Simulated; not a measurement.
# ThTe (CuPt type): a single-point run

The task is a single-point run on ThTe (CuPt type). The structure is shown as the input types it.

Method: DFT PBEsol, scalar-relativistic, plane waves, PAW.

## 1. Starting point

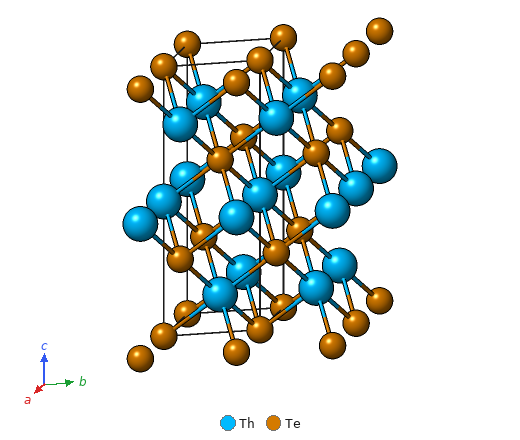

The starting structure, seen slightly off an axis (thorium blue, tellurium orange). 2×2×1 cells are drawn. Atoms on the faces are drawn again on the opposite ones. The cell drawn here is the conventional one, which holds 3 of the cells typed in the input.

Structure file:

```xyz
2
Lattice="2.1161 1.2217 3.8999 -2.1161 1.2217 3.8999 0.0000 -2.4434 3.8999" Properties=species:S:1:pos:R:3 pbc="T T T"
Th    0.0000    0.0000    5.8499
Te    0.0000    0.0000    0.0000
```

## 2. The calculation

input.yaml

```yaml
crystal:
  lattice:
    - [2.11605856442, 1.221706981789, 3.8999266981]
    - [-2.11605856442, 1.221706981789, 3.8999266981]
    - [0.0, -2.443413963577, 3.8999266981]
  atoms:
    - { symbol: Th, position: [0.5, 0.5, 0.5], spin: 2.0 }
    - { symbol: Te, position: [0.0, 0.0, 0.0] }
basis:
  ecutwfc: 420
  ecutrho_ratio: 4
kpoints:
  mp_grid: { grid: [10, 10, 10] }
hamiltonian:
  xc: pbesol
scf:
  occupations: { method: gaussian, width: 0.05 }
  max_iter: 50
output:
  forces: true
  stress: true
```

Launch:

```sh
$ dft run input.yaml --threads 4 --pin off --max-ram 4096MiB --backend cpu --events-out ev --progress --plain --runs-dir out
```

**Question.** How will this run end, and is anything wrong with its input?

Nothing was computed: the input was turned down at the start. It says: «inconsistent input (magnetization.spin_polarized): false but per-atom `spin:`, `per_species`, `initial_magnetization`, `magnetic_field`, or `spin_locking` is set»

The atoms carry spins in the input while the run has one spin channel.

The cure: make the spin settings agree.

Run time: the run behind this (2 atoms in its input) lasted 0.01 s of wall time on 4 threads of Arm Neoverse V1. The host was shared, and the program was a development build.
